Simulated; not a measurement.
# C2H10BNOSi (SMILES CBN(C)[SiH2]O): what the fields show

```xyz
16

C    -1.6307   -0.1592   -1.3595
B    -0.7511   -0.8808   -0.2718
N     0.4292   -0.3329    0.2802
C     1.1845   -1.0504    1.3001
Si    0.9912    1.2715   -0.1986
O     1.3690    1.3658   -1.8144
H    -1.8828   -0.8710   -2.1634
H    -2.5975    0.1233   -0.9055
H    -1.1936    0.7350   -1.8276
H    -1.1000   -1.9703    0.1455
H     1.2063   -0.5064    2.2590
H     2.2312   -1.2183    0.9957
H     0.7217   -2.0304    1.4795
H     2.1833    1.5310    0.6657
H    -0.0467    2.3123    0.0061
H     1.9542    0.6881   -2.1646
```

These are results of RKS PBE0-D4/def2-SVP, not measurements.

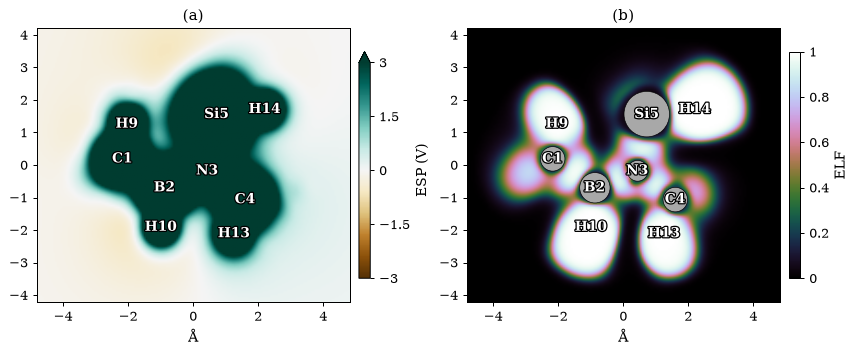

Figure 1. (a) molecular electrostatic potential; (b) ELF on the plane of atoms C4, N3 and Si5. Grey discs cover the atomic cores in the ELF map.

Interpret the plot.

The plane passes through C, B, N, Si and H nuclei.
B–N (1.41 Å): the ELF peaks at about 0.95 between the atoms (a short, strongly polar bond).
C–N (1.46 Å): the ELF peaks at about 0.95 between the atoms, as expected for localised, covalent bonding.
C–B (1.57 Å): the ELF peaks at about 1 between the atoms: a covalent bond.
Si–N (1.77 Å): the ELF peaks at about 0.95 between the atoms: a polar covalent bond.
C–H (1.10 Å): the ELF climbs to about 1 towards the hydrogen, as it does in any bond to H: a covalent bond by its length.
In this plane, outside the dense part of the molecule, the potential is most negative (−0.6 V) near O6, which lies off the plane.

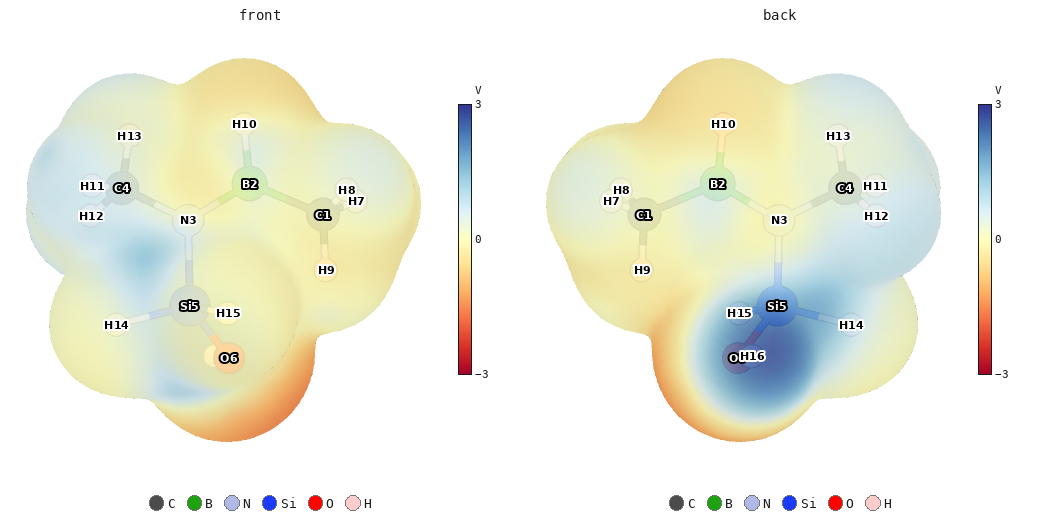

Figure 2. The electrostatic potential painted on the density surface at 0.002 e/bohr³, seen from the front and from behind; the colour scale runs from red (negative) to blue (positive).

Describe the electrostatic potential map.

The most negative region (about −1.4 V, or −32 kcal/mol for a unit charge) lies over O6, the most positive (about +2.6 V, or +60 kcal/mol for a unit charge) over H16. O6 is a likely acceptor of a hydrogen bond.

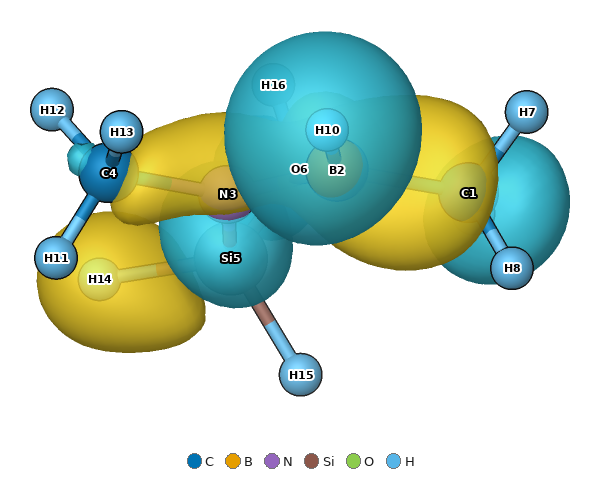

Figure 3. The HOMO−1 at ±0.1 Å⁻³ᐟ² (yellow and cyan are the two phases), seen from one side.

Describe this orbital and give its energy.

Its weight (Hirshfeld) is mainly on H10 (about 20 %), B2 (about 20 %), C1 (about 15 %), N3 (about 10 %), O6 (about 10 %) and Si5 (about 5 %). Its energy is −8.35 eV.

Timing: the PBE0-D4/def2-SVP relaxation behind this (16 atoms in its input) needed 2.7 min of wall time on 2 threads of Intel Xeon Platinum 8259CL (Skylake/Cascade Lake), with a peak memory of 0.4 GiB. Launch command: `dft run input.yaml --threads 2 --pin off --max-ram 3072MiB --backend cpu --events-out ev --progress --plain --runs-dir out`. The host was shared, so the time is rough. The program was a development build.
